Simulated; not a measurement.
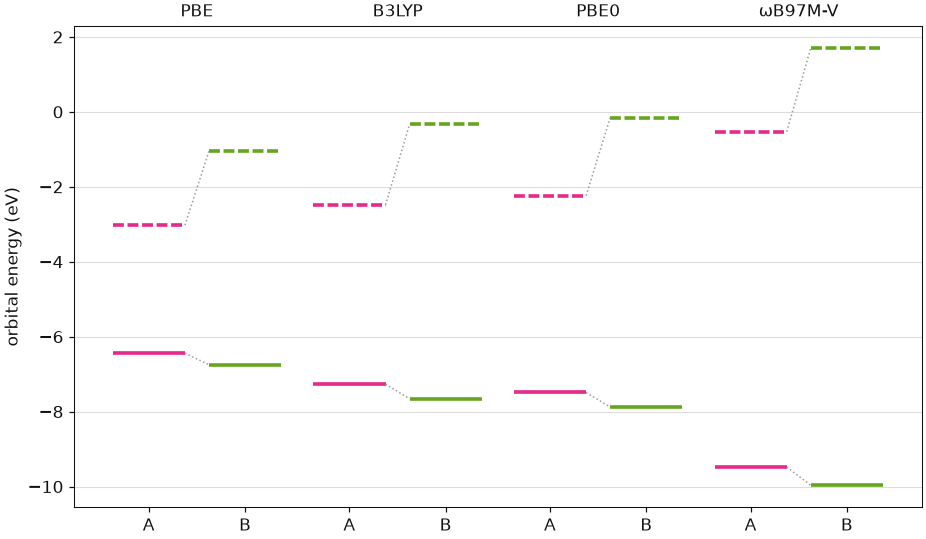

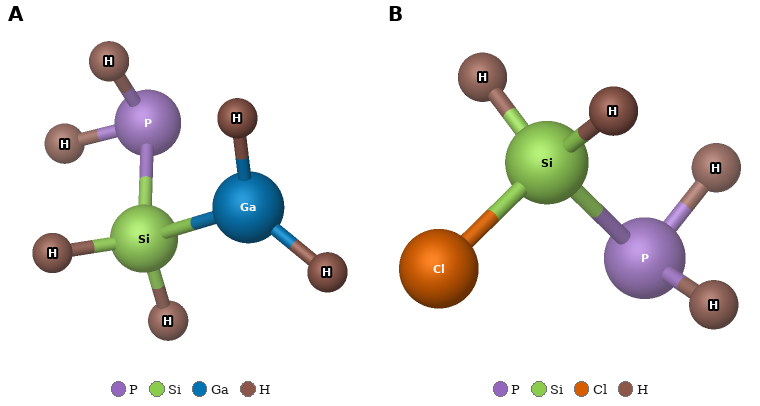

One change: A, GaSiPH₆ (SMILES P[SiH2][GaH2]), becomes B, SiPH₄Cl (SMILES P[SiH2]Cl). GaH₂ on Si is replaced by Cl. HOMO (solid) and LUMO (dashed) computed in def2-TZVPP at PBE0-D4/def2-TZVP geometries, both minima by their frequencies, gas phase. Empty levels above zero depend strongly on the basis.

### What does the change do to HOMO and LUMO?

PBE: the HOMO falls by 0.31 eV, the LUMO rises by 1.98 eV, and the separation goes from 3.42 to 5.70 eV. B3LYP: the HOMO falls by 0.39 eV, the LUMO rises by 2.15 eV, and the separation goes from 4.78 to 7.33 eV. PBE0: the HOMO falls by 0.39 eV, the LUMO rises by 2.08 eV, and the separation goes from 5.25 to 7.73 eV. ωB97M-V: the HOMO falls by 0.49 eV, the LUMO rises by 2.23 eV, and the separation goes from 8.96 to 11.68 eV.

### Do the functionals agree on the effect?

They agree on the direction for both levels; the HOMO shift lies between −0.49 and −0.31 eV and the LUMO shift between 1.98 and 2.23 eV, while the separations themselves differ by up to 6.0 eV between functionals.
